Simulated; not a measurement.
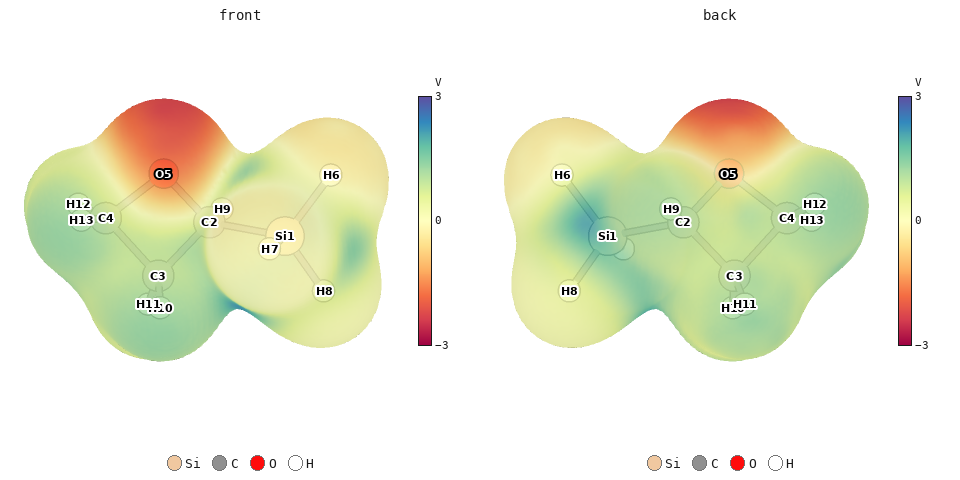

*C$_{3}$H$_{8}$OSi (SMILES [SiH3]C1CCO1). The molecular electrostatic potential painted on the density surface at 0.004 e/bohr³, seen from the front and from behind; the colour scale runs from red (negative) to blue (positive).*

All numbers below come from an electronic-structure code, SCF hf, Gaussian basis.

```yaml
atoms:
  - { symbol: Si, position_ang: [-1.7932, 0.2405, -0.6281] }
  - { symbol: C, position_ang: [-0.3382, 0.0075, 0.5260] }
  - { symbol: C, position_ang: [0.7924, -0.8011, -0.0731] }
  - { symbol: C, position_ang: [1.7742, 0.3518, 0.4484] }
  - { symbol: O, position_ang: [0.5357, 1.1616, 0.6740] }
  - { symbol: H, position_ang: [-2.8195, 1.2564, -0.0560] }
  - { symbol: H, position_ang: [-1.3805, 0.7909, -1.9665] }
  - { symbol: H, position_ang: [-2.5083, -0.9880, -0.8684] }
  - { symbol: H, position_ang: [-0.6704, -0.3281, 1.5489] }
  - { symbol: H, position_ang: [0.8506, -0.9196, -1.1233] }
  - { symbol: H, position_ang: [0.9942, -1.7696, 0.4387] }
  - { symbol: H, position_ang: [2.2618, 0.1511, 1.3982] }
  - { symbol: H, position_ang: [2.3216, 0.8119, -0.3040] }
```

Question: Describe the electrostatic potential map.

Answer: The most negative region (about −2.3 V) lies over O5, the most positive (about +2.0 V) over Si1. O5 is a likely acceptor of a hydrogen bond.

Run time: the run behind this (13 atoms in its input) took 1.2 s of wall time on one thread of Arm Neoverse V1. The host was shared with other jobs. The program was a development build.
